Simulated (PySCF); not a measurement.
NMR shielding calculation, with input and output: C$_{2}$H$_{7}$F$_{3}$OSi$_{2}$

C$_{2}$H$_{7}$F$_{3}$OSi$_{2}$, SMILES FC(F)(F)CO[SiH2][SiH3], computed with GIAO PBE0/pcSseg-1 NMR shielding, non-relativistic, gas phase (PySCF 2.14.0).

The geometry comes from this level: GFN2-xTB. It belongs to a series of runs on one base structure; here: S replaced by O. Figures and captions count atoms from 1; the log counts them from 0 in places.

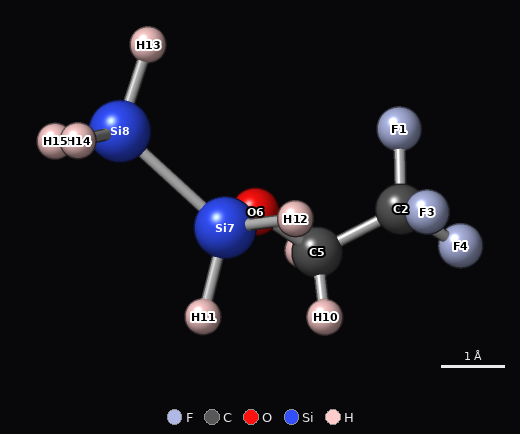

The structure (ball-and-stick view, seen at a tilt; atoms are numbered from 1 in the order of the input). Bond lengths as drawn: C–C 1.53 Å, C–F 1.34 Å, C–H 1.10 Å, C–O 1.37 Å, H–Si 1.47 Å, O–Si 1.65 Å and Si–Si 2.29 Å.

Input
```
{"job": {"kind": "nmr", "xc": "PBE0", "basis": "pcSseg-1"}, "charge": 0, "multiplicity": 1}
F     -2.219185     0.921361     1.281414
C     -2.229371     0.818185    -0.049916
F     -1.661550     1.931534    -0.529858
F     -3.516050     0.848141    -0.433885
C     -1.538914    -0.448450    -0.544626
O     -0.245335    -0.513664    -0.083801
Si     1.114885     0.086312    -0.790056
Si     2.656219    -0.614924     0.758708
H     -2.105180    -1.302452    -0.154783
H     -1.594633    -0.442565    -1.639778
H      1.175358    -0.493635    -2.144491
H      0.981205     1.528602    -1.028984
H      2.529480     0.032330     2.067888
H      3.990169    -0.282288     0.248224
H      2.658488    -2.060496     1.010721
```

The first line tells a small driver script what to run in PySCF; the rest is the geometry in Å.

Run as:
```bash
OMP_NUM_THREADS=1 python <driver script> task.json out
```

The program's output
```
coarse grid: 14104 points
cycle   1  E = -1033.1686635434  dE =  1.036e+00  |g| = 1.048e+00  |ddm| = 3.367e+00
cycle   2  E = -1032.9276554059  dE =  2.410e-01  |g| = 1.619e+00  |ddm| = 1.544e+00
cycle   3  E = -1033.3510396035  dE = -4.234e-01  |g| = 8.485e-02  |ddm| = 1.047e+00
cycle   4  E = -1033.3517079702  dE = -6.684e-04  |g| = 6.431e-02  |ddm| = 1.096e-01
cycle   5  E = -1033.3523914573  dE = -6.835e-04  |g| = 9.372e-03  |ddm| = 4.780e-02
cycle   6  E = -1033.3524045595  dE = -1.310e-05  |g| = 2.349e-03  |ddm| = 7.615e-03
cycle   7  E = -1033.3524057491  dE = -1.190e-06  |g| = 4.031e-04  |ddm| = 2.219e-03
final grid: 129896 points
cycle   8  E = -1033.4254496182  dE = -3.622e-05  |g| = 8.683e-03  |ddm| = 1.947e-02
cycle   9  E = -1033.4254370205  dE =  1.260e-05  |g| = 1.239e-02  |ddm| = 1.138e-02
cycle  10  E = -1033.4254625436  dE = -2.552e-05  |g| = 8.454e-04  |ddm| = 7.044e-03
cycle  11  E = -1033.4254626857  dE = -1.421e-07  |g| = 2.776e-04  |ddm| = 1.016e-03
cycle  12  E = -1033.4254626995  dE = -1.385e-08  |g| = 9.648e-05  |ddm| = 2.538e-04
cycle  13  E = -1033.4254627008  dE = -1.271e-09  |g| = 1.915e-05  |ddm| = 5.902e-05
cycle  14  E = -1033.4254627009  dE = -6.094e-11  |g| = 4.324e-06  |ddm| = 1.466e-05
```

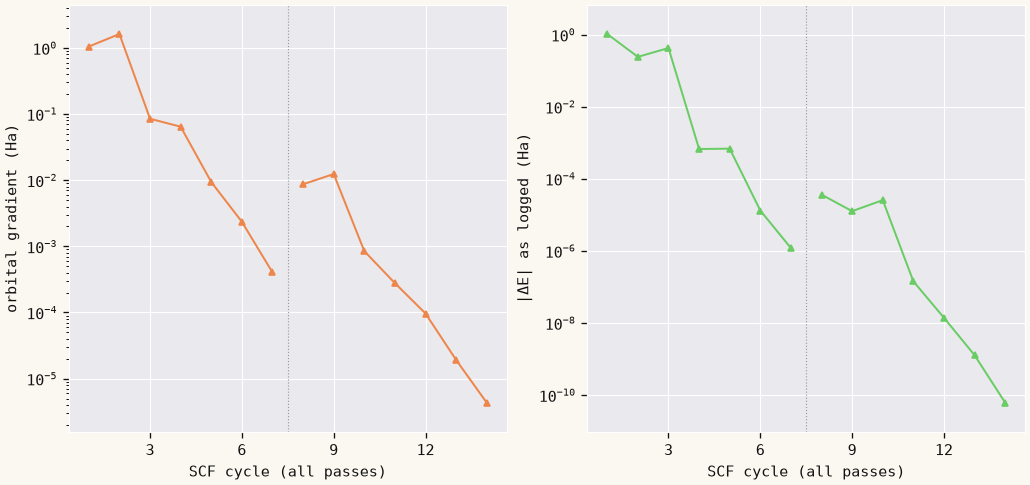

Convergence of the self-consistent field: orbital gradient and size of the energy change against the SCF cycle. The dotted line marks the change from a coarse to the final integration grid. The first 7 cycles use a coarse grid, the final grid takes over at cycle 8, and the field converges after 14 cycles in all.

```
converged SCF energy = -1033.4254627009

GIAO shielding tensors (ppm)
atom      isotropic    diamagn.    paramagn.     s11        s22        s33       span
  0 F      264.180     475.007    -210.827    179.536    267.231    345.774    166.238
  1 C       52.735     244.503    -191.768     47.170     54.027     57.008      9.838
  2 F      258.727     476.003    -217.276    183.665    254.823    337.694    154.030
  3 F      261.724     467.659    -205.935    175.662    264.853    344.658    168.996
  4 C      117.489     243.063    -125.574     97.274    104.814    150.380     53.106
  5 O      343.699     401.264     -57.565    297.515    349.741    383.841     86.326
  6 Si     363.575     881.571    -517.996    286.692    337.149    466.883    180.191
  7 Si     468.422     880.318    -411.896    445.374    477.484    482.408     37.034
  8 H       27.405      27.721      -0.316     22.725     27.136     32.353      9.628
  9 H       27.915      28.859      -0.944     23.940     27.873     31.933      7.992
 10 H       26.393      29.914      -3.521     23.333     24.809     31.037      7.704
 11 H       26.176      30.594      -4.418     21.992     26.602     29.934      7.942
 12 H       28.086      29.514      -1.428     24.695     26.350     33.213      8.518
 13 H       28.569      28.369       0.200     25.408     25.878     34.420      9.012
 14 H       28.124      29.154      -1.030     24.853     26.047     33.472      8.619
```

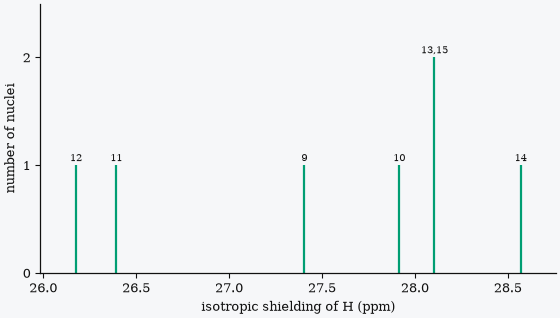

Isotropic shieldings of the hydrogen nuclei in this fixed geometry, labelled by atom number; shielding grows to the right, so chemical shift grows to the left. The least shielded is H12 (26.2 ppm), the most shielded H14 (28.6 ppm).

Summary

- outcome: converged
- total energy: −1033.425463 hartree
- HOMO: −8.62 eV
- LUMO: −0.52 eV
- dipole moment: 1.91 D
- isotropic shielding, F: 258.7 to 264.2 ppm
- isotropic shielding, C: 52.7 to 117.5 ppm
- isotropic shielding, O: 343.7 ppm
- isotropic shielding, Si: 363.6 to 468.4 ppm
- isotropic shielding, H: 26.2 to 28.6 ppm
- hardware: 1 CPU thread, shared host
- wall time: 73 s
- peak memory: 0.82 GiB

Hardware used: one thread of Intel Xeon at 2.5 GHz. The machine was shared with other jobs.
